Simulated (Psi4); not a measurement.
**One shape, several levels: C2HFN− (SMILES N#C[CH-]F)**

Wanted: a comparison of 3 runs (B3LYP/6-31G*, FNO-CISD/def2-SVP, CCSD(T)/6-31+G*) of C2HFN−. 

The calculation is run with Psi4 1.11.

2 further runs of the same task are left out: 2 that didn't finish.

**1. The system as given**

The species is C2HFN− (5 atoms), meant as a singlet with charge -1. SMILES: `N#C[CH-]F`. The shape is that of a GFN2-xTB optimisation.

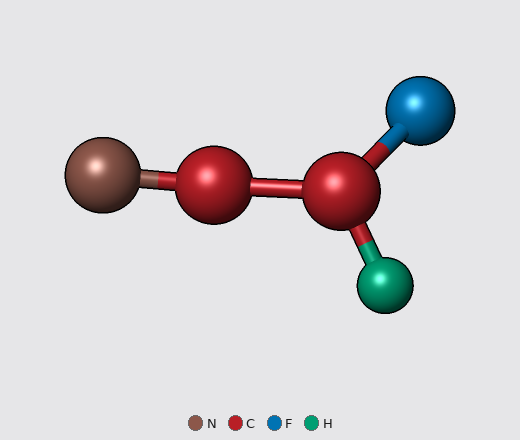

The structure, seen from a chosen angle (nitrogen brown, carbon red, fluorine blue, hydrogen teal).

**2. Energy and gradient at B3LYP/6-31G(d) (spherical functions) (run 1)**

The input, input.dat:

```
memory 1600 mb

molecule {
  -1 1
  N     -0.653610    -1.093230     1.547250
  C     -0.266930    -0.468610     0.631480
  C      0.333310     0.396590    -0.232200
  F     -0.551190     1.159840    -1.083500
  H      1.138420     0.005420    -0.863030
  symmetry c1
  no_reorient
  no_com
}

set globals {
  basis                6-31G*
  puream               true
  e_convergence        1e-09
  d_convergence        1e-08
  scf_type             pk
  dft_radial_points    99
  dft_spherical_points 590
}

energy_value, wavefunction = gradient('b3lyp', return_wfn=True)
```

Run with:

```sh
$ psi4 -i input.dat -o output.dat -n 1
```

output.dat:

```text
[...]
  Running in c1 symmetry.
[...]
  Nuclear repulsion =   90.997173876442218
[...]
  Multiplicity = 1
[...]
  Nalpha       = 15
  Nbeta        = 15
[...]
    Number of basis functions: 58
[...]
   @RKS iter   1:  -231.10058229829718   -4.56549e-01   1.15399e-02 ADIIS/DIIS
[...]
   @RKS iter  12:  -231.33775450546497   -2.75691e-12   5.55700e-09 DIIS
[...]
    Orbital Energies [Eh]
    ---------------------
    Doubly Occupied:
       1A    -24.432466     2A    -14.068935     3A     -9.981689
       4A     -9.971679     5A     -0.927570     6A     -0.646948
       7A     -0.475137     8A     -0.281339     9A     -0.243542
      10A     -0.182008    11A     -0.137772    12A     -0.118411
      13A     -0.100543    14A     -0.089819    15A      0.059858
[...]
  @RKS Final Energy:  -231.33775450546497
   => Energetics <=
    Nuclear Repulsion Energy =             90.9971738764422184
    One-Electron Energy =                -504.7193902950036772
    Two-Electron Energy =                 205.7057199138616852
    DFT Exchange-Correlation Energy =     -23.3212580007651944
    Empirical Dispersion Energy =           0.0000000000000000
    VV10 Nonlocal Energy =                  0.0000000000000000
    Total Energy =                       -231.3377545054649715
[...]
  -Total Gradient:
     Atom            X                  Y                   Z
    ------   -----------------  -----------------  -----------------
       1        0.016075982020     0.024489733081    -0.023554333523
       2       -0.003644924124    -0.008886754832     0.001072013926
       3       -0.015007149603    -0.019031697558     0.024496449027
       4        0.001626841124     0.002280505332    -0.001482376141
       5        0.000953392608     0.001144553397    -0.000535877438
[...]
```

Run time: 8.7 s. Hardware: 1 thread of Intel Xeon Platinum 8375C at 2.90GHz (Ice Lake), shared host; peak memory 0.65 GiB.

**3. A single-point energy at FNO-CISD/def2-SVP (Cholesky decomposition) (run 2)**

The input, calc.dat:

```
memory 1600 mb

molecule {
  -1 1
  N
  C 1 r2
  C 2 r3 1 a3
  F 3 r4 2 a4 1 d4
  H 3 r5 2 a5 1 d5

  r2 = 1.174013
  r3 = 1.361911
  a3 = 167.91288
  r4 = 1.445546
  a4 = 116.05438
  d4 = -125.51069
  r5 = 1.095063
  a5 = 117.54385
  d5 = 105.39276
  symmetry c1
}

set scf_type cd
set df_scf_guess false
set orbital_optimizer_package ooo

e, wfn = energy('fno-cisd/def2-SVP', return_wfn=True)
```

Run with:

```sh
$ psi4 calc.dat calc.out -n 1
```

calc.out:

```text
[...]
  Running in c1 symmetry.
[...]
  Nuclear repulsion =   90.997170162183039
[...]
  Multiplicity = 1
[...]
  Nalpha       = 15
  Nbeta        = 15
[...]
    Number of basis functions: 61
[...]
   @RHF iter   1:  -229.85141906795664   -2.29851e+02   6.94022e-03 ADIIS+DIIS
[...]
   @RHF iter  17:  -229.94980558303129   -2.33058e-12   4.20187e-09 Converged
[...]
  @RHF Final Energy:  -229.94980558303106
   => Energetics <=
    Nuclear Repulsion Energy =             90.9971701621830391
    One-Electron Energy =                -503.6631966570390659
    Two-Electron Energy =                 182.7162209118249905
    Total Energy =                       -229.9498055830310648
[...]
 Multipole Moments:
 ------------------------------------------------------------------------------------
     Multipole            Electronic (a.u.)      Nuclear  (a.u.)        Total (a.u.)
 ------------------------------------------------------------------------------------
 L = 1.  Multiply by 2.5417464519 to convert [e a0] to [Debye]
 Dipole X            :         -1.7503218            1.8719074            0.1215856
 Dipole Y            :          0.8250486           -0.4314976            0.3935511
 Dipole Z            :          1.0736303           -0.2180257            0.8556047
 Magnitude           :                                                    0.9495919
[...]
      * MP2 total energy:                   -230.555875806922
[...]
      * SCS-MP2 total energy:                 -230.536430056510
[...]
      * MP2 total energy:                     -230.555875806922
[...]
      * CISD total energy:                    -230.490786867951
[...]
```

Run time: 3.9 s. Hardware: 1 thread of Intel Xeon Platinum 8375C at 2.90GHz (Ice Lake), shared host; peak memory 0.29 GiB.

**4. A single-point energy at CCSD(T)/6-31+G(d) (spherical functions) (run 3)**

The input, input.in:

```
memory 1600 mb

molecule mol {
  -1 1
  N     -0.653610    -1.093230     1.547250
  C     -0.266930    -0.468610     0.631480
  C      0.333310     0.396590    -0.232200
  F     -0.551190     1.159840    -1.083500
  H      1.138420     0.005420    -0.863030
  symmetry c1
}

set {
  basis           6-31+G*
  puream          true
  e_convergence   1e-09
  d_convergence   1e-08
  scf_type        pk
  num_frozen_docc 4
}

energy("ccsd(t)")
print_variables()
```

Run with:

```sh
$ psi4 -i input.in -o input.out -n 1
```

input.out:

```text
[...]
  Running in c1 symmetry.
[...]
  Nuclear repulsion =   90.997173876442218
[...]
  Multiplicity = 1
[...]
  Nalpha       = 15
  Nbeta        = 15
[...]
    Number of basis functions: 74
[...]
   @RHF iter   1:  -230.02804476362471   -1.16248e+00   6.26345e-03 DIIS/ADIIS
[...]
   @RHF iter  15:  -230.15229038919801   -3.38218e-12   9.94765e-09 DIIS
[...]
  @RHF Final Energy:  -230.15229038919801
   => Energetics <=
    Nuclear Repulsion Energy =             90.9971738764422184
    One-Electron Energy =                -503.2776890492572193
    Two-Electron Energy =                 182.1282247836169859
    Total Energy =                       -230.1522903891980150
[...]
 Multipole Moments:
 ------------------------------------------------------------------------------------
     Multipole            Electronic (a.u.)      Nuclear  (a.u.)        Total (a.u.)
 ------------------------------------------------------------------------------------
 L = 1.  Multiply by 2.5417464519 to convert [e a0] to [Debye]
 Dipole X            :         -1.4246188            1.5864210            0.1618022
 Dipole Y            :          1.2300655           -1.0849946            0.1450709
 Dipole Z            :         -1.2361094            0.2093241           -1.0267853
 Magnitude           :                                                    1.0495301
[...]
      * MP2 total energy                      = -230.744521521022762
[...]
      * CCSD total energy                     = -230.756219955035476
[...]
      * CCSD(T) total energy                  = -230.779172968737470
[...]
```

Wall time 15 s (1 thread of Intel Xeon Platinum 8375C at 2.90GHz (Ice Lake), shared host); peak memory 0.41 GiB.

**5. Overview of the runs**

| run | level | task | integrals | energy (Eh) | HOMO energy (eV) | LUMO energy (eV) | HOMO–LUMO gap (eV) | wall time |
| --- | --- | --- | --- | --- | --- | --- | --- | --- |
| 1 | B3LYP/6-31G* (spherical functions) | gradient | pk | -231.337755 | 1.63 | 6.52 | 4.90 | 8.7 s |
| 2 | FNO-CISD/def2-SVP (Cholesky decomposition) | energy | cd | -230.490787 | -2.03 | 10.43 | 12.45 | 3.9 s |
| 3 | CCSD(T)/6-31+G* (spherical functions) | energy | pk | -230.779173 | -2.45 | 5.85 | 8.29 | 15 s |

**6. What came out**

| quantity | value |
| --- | --- |
| run 3: total energy | -230.77917 Eh |
| run 3: HOMO energy (Hartree–Fock orbitals) | -2.45 eV |
| run 3: LUMO energy (Hartree–Fock orbitals) | 5.85 eV |
| run 3: HOMO–LUMO gap (to an unbound level, set by the basis) | 8.29 eV |
| run 3: correlation energy (4 core orbitals frozen) | -626.9 mEh |
| run 3: (T) correction | -22.95 mEh |
| run 3: T1 diagnostic | 0.017 |

In words: In run 1 the HOMO lies above zero, so the outermost electron may be held by the basis alone. All runs together took 27 s, the longest 15 s.
